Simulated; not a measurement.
## Geometry relaxation, with input and output: Nb

System: Nb (2 atoms in the cell).
Method: DFT, PBE, plane waves, PAW.

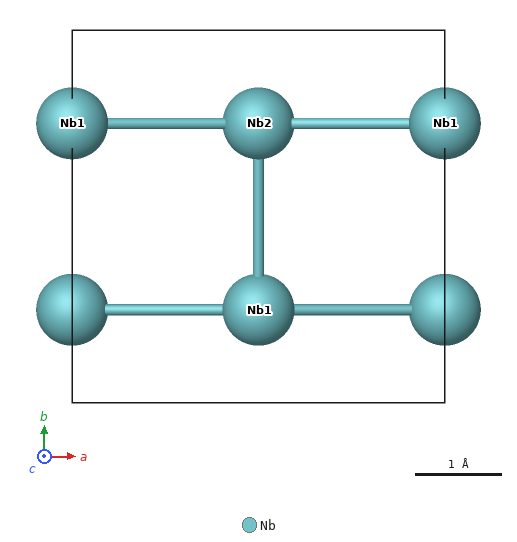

Fig. 1: The starting structure (ball-and-stick view of the cell 2 times as large as that of the calculation, set on its symmetry axes, along the c axis; atoms are numbered from 1 in the order of the input). An atom can appear more than once, as a periodic image. Near neighbours in the periodic cell (some may lie outside the picture): Nb has 6 Nb at 2.27 to 2.40 Å.

What the run reported

```tsv
quantity	value
outcome	refused by the program
space group (tolerance 0.01 Å)	I4₁/amd (141)
hardware	1 thread of Arm Neoverse V1, 112 GiB of memory available, shared host
```

What went wrong

Settings chosen away from the usual ones: scf.occupations.width = null, scf.occupations.method = "tetrahedron_uncorrected", scf.algorithm = "direct_min". The program refused the input: “inconsistent input (scf.algorithm, scf.occupations.method): direct minimisation with tetrahedron occupations — the free energy that is minimised is that of smeared or fixed occupations, and a tetrahedron fill has neither; use a smearing scheme or fixed occupations, or the default algorithm without scf.convergence.dm_fallback”

Input file
```yaml
crystal:
  lattice:
    - [-2.1906977416, 2.1906977416, 1.1996248832]
    - [2.1906977416, -2.1906977416, 1.1996248832]
    - [2.1906977416, 2.1906977416, -1.1996248832]
  atoms:
    - { symbol: Nb, position: [-0.375, -0.125, -0.25] }
    - { symbol: Nb, position: [0.375, 0.125, 0.25] }
kpoints:
  mp_grid: { grid: [15, 15, 15] }
scf:
  occupations: { method: tetrahedron_uncorrected }
  algorithm: direct_min
hamiltonian:
  xc: pbe
  pseudopotentials: { kind: paw }
output:
  forces: true
  stress: true
relax:
  f_tol: 0.005
  max_steps: 30
  cell: { stress_tol: 0.35, fix: [volume] }
```

Command:
```bash
dft run input.yaml --threads 1 --pin off --max-ram 2048MiB --backend cpu --events-out ev --progress --plain --runs-dir out
```

The program's output
```
Error: inconsistent input (scf.algorithm, scf.occupations.method): direct minimisation with tetrahedron occupations — the free energy that is minimised is that of smeared or fixed occupations, and a tetrahedron fill has neither; use a smearing scheme or fixed occupations, or the default algorithm without scf.convergence.dm_fallback
```

Time and hardware: the run behind this (2 atoms in its input) lasted 0.03 s of wall time on one thread of Arm Neoverse V1. The machine was shared with other jobs. The program was a development build.
